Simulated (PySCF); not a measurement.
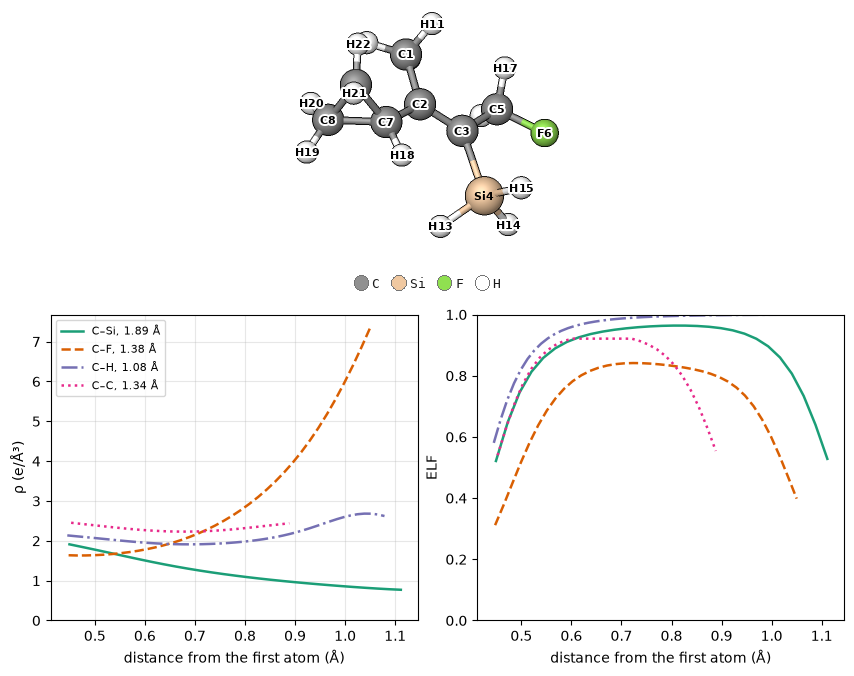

Figure 1: C₇H₁₃FSi. Electron density and ELF along straight lines between neighbouring atoms. The curves leave out the atomic cores. The structure is drawn too.

Geometry: GFN2-xTB.

Theory: PySCF, PBE0/pcSseg-1, SCF density, gas phase, non-relativistic.

```json
{"atom": "C", "x (Å)": "0.4263", "y (Å)": "-1.7915", "z (Å)": "-0.0951"}
{"atom": "C", "x (Å)": "0.0567", "y (Å)": "-0.3352", "z (Å)": "0.0046"}
{"atom": "C", "x (Å)": "-1.2242", "y (Å)": "0.0439", "z (Å)": "0.1229"}
{"atom": "Si", "x (Å)": "-1.9075", "y (Å)": "1.8075", "z (Å)": "0.1493"}
{"atom": "C", "x (Å)": "-2.2928", "y (Å)": "-1.0080", "z (Å)": "0.2113"}
{"atom": "F", "x (Å)": "-3.4707", "y (Å)": "-0.4802", "z (Å)": "0.6912"}
{"atom": "C", "x (Å)": "1.1553", "y (Å)": "0.6523", "z (Å)": "-0.0032"}
{"atom": "C", "x (Å)": "2.3267", "y (Å)": "0.5447", "z (Å)": "-0.9475"}
{"atom": "C", "x (Å)": "2.5327", "y (Å)": "0.3266", "z (Å)": "0.5149"}
{"atom": "H", "x (Å)": "1.4531", "y (Å)": "-1.9249", "z (Å)": "-0.4199"}
{"atom": "H", "x (Å)": "0.3129", "y (Å)": "-2.2772", "z (Å)": "0.8756"}
{"atom": "H", "x (Å)": "-0.2231", "y (Å)": "-2.3056", "z (Å)": "-0.8022"}
{"atom": "H", "x (Å)": "-1.0229", "y (Å)": "2.7227", "z (Å)": "-0.5797"}
{"atom": "H", "x (Å)": "-3.1961", "y (Å)": "1.8189", "z (Å)": "-0.5384"}
{"atom": "H", "x (Å)": "-2.0479", "y (Å)": "2.2486", "z (Å)": "1.5380"}
{"atom": "H", "x (Å)": "-2.5294", "y (Å)": "-1.4342", "z (Å)": "-0.7732"}
{"atom": "H", "x (Å)": "-2.0253", "y (Å)": "-1.8174", "z (Å)": "0.9007"}
{"atom": "H", "x (Å)": "0.8184", "y (Å)": "1.6586", "z (Å)": "0.2021"}
{"atom": "H", "x (Å)": "2.6955", "y (Å)": "1.4565", "z (Å)": "-1.3915"}
{"atom": "H", "x (Å)": "2.3759", "y (Å)": "-0.3049", "z (Å)": "-1.6114"}
{"atom": "H", "x (Å)": "3.0414", "y (Å)": "1.0907", "z (Å)": "1.0829"}
{"atom": "H", "x (Å)": "2.7347", "y (Å)": "-0.6725", "z (Å)": "0.8677"}
```

What kind of bonding do the profiles show?

Answer. C–Si (1.89 Å): ρ is about 0.91 e/Å³ halfway; the ELF peaks at about 0.95 between the atoms: localised, covalent bonding.
C–F (1.38 Å): ρ is about 2.1 e/Å³ halfway, with its minimum of 1.6 e/Å³ about 0.5 Å from C; the ELF peaks at about 0.85 between the atoms (a polar covalent bond).
C–H (1.08 Å): ρ is about 2 e/Å³ halfway; the ELF climbs to about 1 towards the hydrogen, as it does in any bond to H (a covalent bond by its length).
C–C (1.34 Å): ρ at the midpoint is about 2.2 e/Å³; the ELF peaks at about 0.90 between the atoms (a multiple bond).

The PBE0/pcSseg-1 NMR shielding run behind this (22 atoms in its input) took 1.8 min (wall time) on one thread of Arm Neoverse N1, with a peak memory of 0.99 GiB. The host was shared with other jobs.
